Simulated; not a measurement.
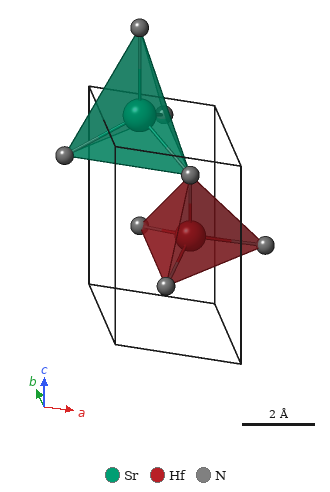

Fig. 1: The structure (polyhedral view of the cell of the calculation, seen at an oblique angle; polyhedra are completed across the faces of the cell). An atom can appear more than once, as a periodic image.

Run report: SrHfN₂, Wannier-function calculation

SrHfN₂ (P3m1, 4 atoms in the cell), computed with maximally localised Wannier functions of PBE bands, plane waves, PAW, no spin polarisation.

The structure was built on a prototype by a generator; it need not be a known phase. The geometry comes from this level: r2SCAN. It belongs to a series of runs on one base structure; here: metal d and anion p, disentangled.

**Input file**
```yaml
crystal:
  lattice:
    - [3.6826449311, 0.0, 0.0]
    - [-1.8413224656, 3.1892640634, 0.0]
    - [0.0, 0.0, 6.2117743]
  atoms:
    - { symbol: Sr, position: [0.3333333333, 0.6666666667, -0.0121731983] }
    - { symbol: Hf, position: [0.6666666667, 0.3333333333, 0.5130333672] }
    - { symbol: "N", position: [0.3333333333, 0.6666666667, 0.4293199661] }
    - { symbol: "N", position: [0.6666666667, 0.3333333333, 0.819819865] }
kpoints:
  mp_grid: { grid: [6, 6, 4] }
  band_path:
    path:
      - [[0.0, 0.0, 0.0], [0.5, -2.753872665301e-18, -3.402017828564e-19], [0.3333333333333, 0.3333333333333, -6.804035657128e-19], [0.0, 0.0, 0.0], [-1.112264959681e-46, -7.898652484513e-36, 0.5], [0.5, -2.843612315835e-18, 0.5], [0.3333333333333, 0.3333333333333, 0.5], [-1.112264959681e-46, -7.898652484513e-36, 0.5]]
      - [[0.5, -2.843612315835e-18, 0.5], [0.5, -2.753872665301e-18, -3.402017828564e-19]]
      - [[0.3333333333333, 0.3333333333333, 0.5], [0.3333333333333, 0.3333333333333, -6.804035657128e-19]]
    npoints: 10
hamiltonian:
  xc: pbe
scf:
  occupations: { method: fixed }
  n_extra_bands: 11
output:
  forces: false
  stress: false
  eigenvalues: true
  wannier:
    kmesh: [6, 6, 4]
    projections: [{ species: Hf, l: d, shell: 5 }, { species: "N", l: p, shell: 2 }]
    minimise: true
    write_hr: true
    conv_tol: 1.0e-08
    max_iter: 3000
    disentanglement: { window: [0.36, 20.92], frozen_window: [4.36, 12.92] }
```

**File wannier.win**
```
! dft wannier90 interface
! projections by site (counted from 0) and shell: 1 5D, 2 2P, 3 2P
! states of the run's bands (counted from 1): 1-36
num_bands = 36
num_wann  = 11
num_iter  = 2000
conv_tol = 1e-8
conv_window = 5
dis_win_min = 0.36
dis_win_max = 20.92
dis_froz_min = 4.36
dis_froz_max = 12.92
dis_num_iter = 10000
guiding_centres = true
write_hr = true

begin unit_cell_cart
Ang
       3.6826449310707896    2.886744672726975e-11                      0.0
      -1.8413224655603948       3.1892640634108633                      0.0
                      0.0                      0.0                6.2117743
end unit_cell_cart

begin atoms_frac
Sr       0.33333333333333326       0.6666666666666666            -0.0121731983
Hf        0.6666666666666666       0.3333333333333333             0.5130333672
N        0.33333333333333326       0.6666666666666666             0.4293199661
N         0.6666666666666666       0.3333333333333333              0.819819865
end atoms_frac

mp_grid = 6 6 4
```

Machine: 4 threads of Arm Neoverse V1, 24 GiB of memory available, shared host.

Launched with:
```bash
dft run input.yaml --threads 4 --pin off --max-ram 3686MiB --backend cpu --events-out ev --progress --plain --runs-dir out
```

**Log**
```
scf.n_extra_bands = 11 over 23 filled bands (N_el = 46.0): the run solves 34 bands
Engine: dft, aarch64-unknown-linux-gnu
Pseudopotentials: kind: paw
Pseudopotential: Sr, paw, valence charge 10, recommended cutoff 420 eV (normal), Sr.paw
Pseudopotential: Hf, paw, valence charge 26, recommended cutoff 420 eV (normal), Hf.paw
Pseudopotential: N, paw, valence charge 5, recommended cutoff 420 eV (normal), N.paw
Functional definition: PBE
  parameter kappa = 0.804
  parameter beta = 0.06672455060314922
  exchange = pbe_x(kappa = kappa, mu = beta*pi^2/3)
  correlation = pbe_c(beta = beta)
Crystal: 4 atoms, lattice volume = 72.957 Å³
Basis set: ecut = 420 eV, 1425 PW (Γ)
Bands: 34, of which v1, the nominal top of the filled ones, is band 23 counted from 1 (22 counted from 0)
Symmetry: 6 space group operations
Space group: P3m1 (ITA 156), of the structure as read, at distance tolerance 4.2e-5 Å
k-points: 24 of 144 (time reversal used)
Non-local potential: Sr, projectors of the file, l = 0: 3, l = 1: 2, l = 2: 2
Non-local potential: Hf, projectors of the file, l = 0: 3, l = 1: 2, l = 2: 2, l = 3: 3
Non-local potential: N, projectors of the file, l = 0: 2, l = 1: 2, l = 2: 1
PAW form: soft (Blöchl's): semilocal exchange-correlation on the pseudo side does not see the compensation charge
PAW one-centre angular grid: Sr, 110 points (default); XC on 64 Gauss nodes
PAW one-centre angular grid: Hf, 590 points (default); XC on 64 Gauss nodes
PAW one-centre angular grid: N, 110 points (default); XC on 64 Gauss nodes
Initial density: superposition of atomic densities (neutral atoms: chi_scale 0, normalization atom), corrected by the library's trained network
Initial wavefunctions: pseudopotential atomic-orbital guess
Functional: x = pbe(κ = 0.804, μ = 0.2195149727645171), c = pbe(β = 0.06672455060314922)
SCF iter   1: F=—  HF=-20038.135269 eV  |F-HF|=—  |Δ(HF+E_count)|=         —  Δρ=3.02e-3  dr2=9.72e-3  ethr=1.77e-3  ⟨swp⟩=5.0  Hψ=3205  notcnv=0  defer=207
preconditioner: auto → Resta (q_TF=auto, 2.526 Å⁻¹)  ε∞=4.0  [insulator: Δε(μ)=1.546 eV  Ē_g=14.970 eV  n_scr=22 (ndim 8)  ℏωp=26.1 eV  f_vac=0.062  ε∞_Penn≈4.0]
SCF iter   2: F=—  HF=-20038.136464 eV  |F-HF|=—  |Δ(HF+E_count)|=   1.19e-3  Δρ=1.81e-3  dr2=4.12e-3  ethr=2.11e-5  ⟨swp⟩=2.2  Hψ=1420  notcnv=0  defer=214
SCF iter   3: F=—  HF=-20038.137343 eV  |F-HF|=—  |Δ(HF+E_count)|=   8.79e-4  Δρ=1.52e-3  dr2=2.02e-3  ethr=8.95e-6  ⟨swp⟩=2.2  Hψ=1135  notcnv=0  defer=214
SCF iter   4: F=—  HF=-20038.137026 eV  |F-HF|=—  |Δ(HF+E_count)|=   3.17e-4  Δρ=3.66e-4  dr2=1.80e-4  ethr=4.40e-6  ⟨swp⟩=2.0  Hψ=1089  notcnv=0  defer=212
SCF iter   5: F=—  HF=-20038.137043 eV  |F-HF|=—  |Δ(HF+E_count)|=   1.68e-5  Δρ=1.77e-4  dr2=3.73e-5  ethr=3.91e-7  ⟨swp⟩=3.0  Hψ=1207  notcnv=0  defer=170
SCF iter   6: F=—  HF=-20038.137067 eV  |F-HF|=—  |Δ(HF+E_count)|=   2.44e-5  Δρ=6.35e-5  dr2=3.81e-6  ethr=8.11e-8  ⟨swp⟩=2.0  Hψ=1185  notcnv=0  defer=123
SCF iter   7: F=—  HF=-20038.137066 eV  |F-HF|=—  |Δ(HF+E_count)|=   1.45e-6  Δρ=3.62e-5  dr2=1.39e-6  ethr=8.28e-9  ⟨swp⟩=2.0  Hψ=1255  notcnv=0  defer=124
SCF iter   8: F=—  HF=-20038.137066 eV  |F-HF|=—  |Δ(HF+E_count)|=   3.69e-7  Δρ=9.69e-6  dr2=1.26e-7  ethr=3.03e-9  ⟨swp⟩=2.8  Hψ=1223  notcnv=0  defer=134
SCF iter   9: F=-20038.137066 eV  HF=-20038.137066 eV  |F-HF|=5.57e-8  |Δ(HF+E_count)|=   4.71e-8  Δρ=7.81e-6  dr2=6.50e-8  ethr=2.17e-10  ⟨swp⟩=10.8  Hψ=3850  notcnv=0
SCF 1 converged in 9 iterations: F = -20038.137066 eV  dr2 = 6.50e-8
  greatest PAW one-centre occupation: 0.998 electrons in one spin orbital (limit 2), on the Hf atom at site 1 (counted from 0), in its partial waves of l = 0
```

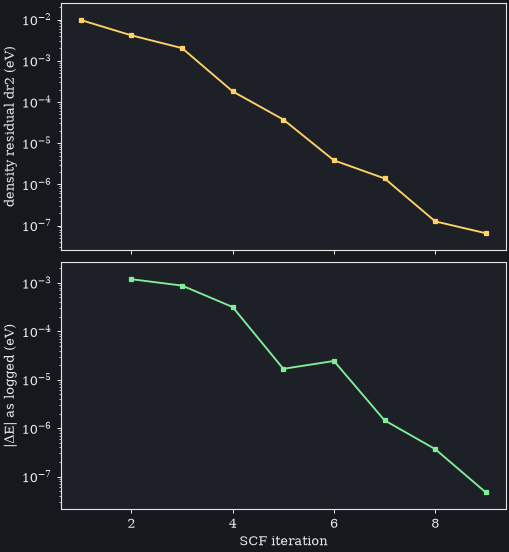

Fig. 2: Convergence of the self-consistent field: density residual dr2 and size of the energy change against the SCF iteration. The residual falls at every step.

```
NSCF: frozen V_eff on 93 k-points
NSCF: frozen V_eff on 26 k-points
the Wannier pass solved 26 of the 144 points of its mesh, and has the states at the others by symmetry: states obtained by the crystal's operations at points that were solved too leave a residual of 2.73e-13 eV (read by the count's bands and the next), within 5.56e-6 eV
NSCF: frozen V_eff on 26 k-points
the Wannier pass solved 26 of the 144 points of its mesh, and has the states at the others by symmetry: states obtained by the crystal's operations at points that were solved too leave a residual of 3.20e-13 eV (read by the count's bands and the next), within 5.56e-6 eV
SCF converged after 9 iterations
Free energy (F): -20038.137066 eV
Harris-Foulkes:  -20038.137066 eV  (|F-HF|=5.57e-8)
Internal energy: -20038.137066 eV  (E = F + TS)
E sigma→0 (E₀):  -20038.137066 eV
Fermi energy:    10.357687 eV
--- Per-component energies (eV) ---
  E_band       = -200.159465
  E_kinetic    = 931.007127
  E_local      = -8451.717134  (includes V_loc(G=0)·N_el)
  E_nonlocal   = -949.353195
  E_hartree    = 3754.571972
  E_xc         = -595.109827
  E_vxc        = -582.950081  (∫ρ·V_xc dr)
  E_paw        = -9876.755471  (= ΣΔE_a)
  E_vpaw       = 1343.700324  (= ΣTr[D̂ρ^β])
  E_aug_tail   = 0.000185  (compensation charges beyond the density's cutoff)
  E_ewald      = -4850.780723
  E_smearing   = -0.000000  (= −TS)
  E_closure    = -0.000000  (closes the sum)
  Σ components = -20038.137066   (vs F -20038.137066, Δ=0.00e0)
--- Band table (eV; the first three rows and the last of 24) ---
  k-point 0: bands = ["-50.3911", "-22.7659", "-19.2562", "-19.0762", "-19.0762", "-5.2248", "-4.6423", "-4.6423", "-2.8668", "-1.0199", "-0.3250", "-0.3250", "-0.3221", "-0.2978", "-0.2978", "-0.2430", "-0.1259", "7.5198", "7.5198", "8.1259", "8.3900", "9.3467", "9.3467", "11.9235", "14.4246", "14.4246", "14.7343", "17.0503", "17.5297", "17.5297", "17.7369", "18.0152", "18.0152", "20.2027"]
  k-point 1: bands = ["-50.3911", "-22.7664", "-19.2548", "-19.0762", "-19.0762", "-5.2897", "-4.6424", "-4.6424", "-2.7379", "-1.0448", "-0.3249", "-0.3249", "-0.3221", "-0.2979", "-0.2979", "-0.2531", "-0.1076", "7.5205", "7.5205", "7.7345", "8.3691", "9.3215", "9.3215", "12.4597", "14.6334", "14.6334", "14.7105", "16.9354", "17.3950", "17.3950", "18.0035", "18.0035", "18.2076", "19.8988"]
  k-point 2: bands = ["-50.3911", "-22.7669", "-19.2534", "-19.0762", "-19.0762", "-5.3498", "-4.6426", "-4.6426", "-2.6091", "-1.0739", "-0.3248", "-0.3248", "-0.3221", "-0.2980", "-0.2980", "-0.2611", "-0.0912", "7.4516", "7.5213", "7.5213", "8.2789", "9.2965", "9.2965", "13.1164", "14.4498", "14.9040", "14.9040", "16.9427", "16.9898", "16.9898", "18.3267", "18.3267", "18.9238", "19.5008"]
  k-point 23: bands = ["-50.3845", "-22.6703", "-19.2454", "-19.2300", "-19.1879", "-5.6688", "-5.1688", "-4.8826", "-1.8462", "-0.8387", "-0.3600", "-0.3393", "-0.3167", "-0.3104", "-0.3050", "-0.2488", "0.0507", "7.7140", "7.7278", "8.0560", "8.6619", "8.9114", "10.3577", "12.4710", "13.9027", "14.4029", "15.4793", "16.2192", "17.1515", "17.1743", "17.8540", "18.5163", "20.1751", "20.7152"]
Wannier search: line search 1 of at most 3000: gauge-dependent spread (as the search counts it) 7.7678401 Å², largest recent change 4.9e0 Å² and fall left 5.3e0 Å² against conv_tol 1.0e-8 Å², 0 stops escaped
WARN: [file] 90 periodic images of 90 elements of H(R) lie 4.88e-4 to 1.95e-3 Å beyond their element's nearest image, near the 9.77e-4 Å window within which an element is shared among its images; whether they share it moves the interpolated H(k) by 3.5e-3 eV (Frobenius norm, root mean square over the Brillouin zone); at the model's own mesh points H(k) does not change
```

**File wannier.spreads.toml**
```
omega_i_ang2 = 19.073608860199833
omega_d_ang2 = 0.11303779646028689
omega_od_ang2 = 1.7029703713741946
omega_total_ang2 = 20.889617028034316
least_projectability = 0.0011012733122965222
b_vectors_match_mmn = true
n_iter = 34
converged = true
rejected_fitted_steps = 0
dis_converged = true
dis_n_iter = 174
dis_n_moved = 0
dis_level_miss = 0.003118834614074413

[[wannier]]
r = [-0.00004028445376038782, 2.236448991487608, 2.6946805228046595]
spread = 1.3302710043125483

[[wannier]]
r = [0.09446221944805822, 2.069152656405779, 2.6925639823064116]
spread = 1.3319708973064834

[[wannier]]
r = [-0.0944832909058607, 2.0691869265672085, 2.6925237209306427]
spread = 1.3320050631897313

[[wannier]]
r = [1.952515221561081, 1.1273079970235385, 5.156619520022727]
spread = 1.6860059456890326

[[wannier]]
r = [1.730101041791088, 1.1273264400544236, 5.156592196747535]
spread = 1.6860744648410204

[[wannier]]
r = [1.8413241188219283, 0.9328229678734831, 5.155098087616758]
spread = 1.690275548645232

[[wannier]]
r = [1.8392818025403508, 1.3234321447917672, 3.372716542204279]
spread = 2.0195618059473013

[[wannier]]
r = [1.8435071845706197, 0.8094108241103257, 3.371232039595532]
spread = 2.025025793834267

[[wannier]]
r = [1.841783243415389, 0.9646004924964274, 2.977221960452077]
spread = 2.088832369347138

[[wannier]]
r = [1.8409786411567846, 1.178987119459512, 2.9753822059161377]
spread = 2.090208354086478

[[wannier]]
r = [1.841213201016806, 1.0487617349923293, 1.4645755810146266]
spread = 3.6093857808355256

[[curvature_check]]
after_line_search = 18
omega_tilde_before_ang2 = 1.8428117464860725
krylov_steps = 38
lowest_ritz_value_ang2 = -0.06908730769267687
residual_ang2 = 3.292645007126477e-18
settled = true
first_negative_step = 4
curvature_along_ang2 = -0.031762399216349796
angle_rad = 0.5959099837731423
omega_tilde_after_ang2 = 1.8373433484741553
outcome = "escaped"

[[curvature_check]]
after_line_search = 34
omega_tilde_before_ang2 = 1.8160081678344815
krylov_steps = 35
lowest_ritz_value_ang2 = -2.039014835876968e-5
residual_ang2 = 6.735984903591785e-14
settled = true
first_negative_step = 17
curvature_along_ang2 = -2.0390148358769683e-5
angle_rad = 0.011301009364715967
omega_tilde_lowest_ang2 = 1.8160081636560932
outcome = "no-descent"
```

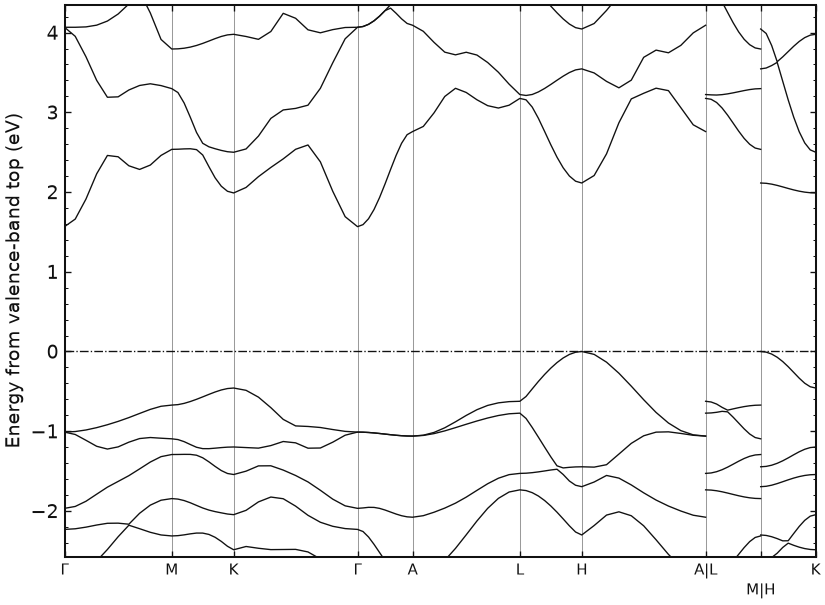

Fig. 3: Band structure along Γ–M–K–Γ–A–L–H–A|L–M|H–K, with energies from the valence-band top. There is a gap of 1.57 eV on this path, indirect, from H to Γ.

**Summary**

```tsv
quantity	value
outcome	converged
space group (tolerance 0.01 Å)	P3m1 (156)
electrons treated	46
free energy	−20038.1371 eV
total spread of the Wannier functions	20.890 Å²
Fermi energy	10.358 eV
gap on the k-point mesh	1.57 eV
wall time	11 s (CPU time 40 s)
peak memory	0.47 GiB
```

**Remarks**

Spin–orbit coupling is left out, which matters for Hf.
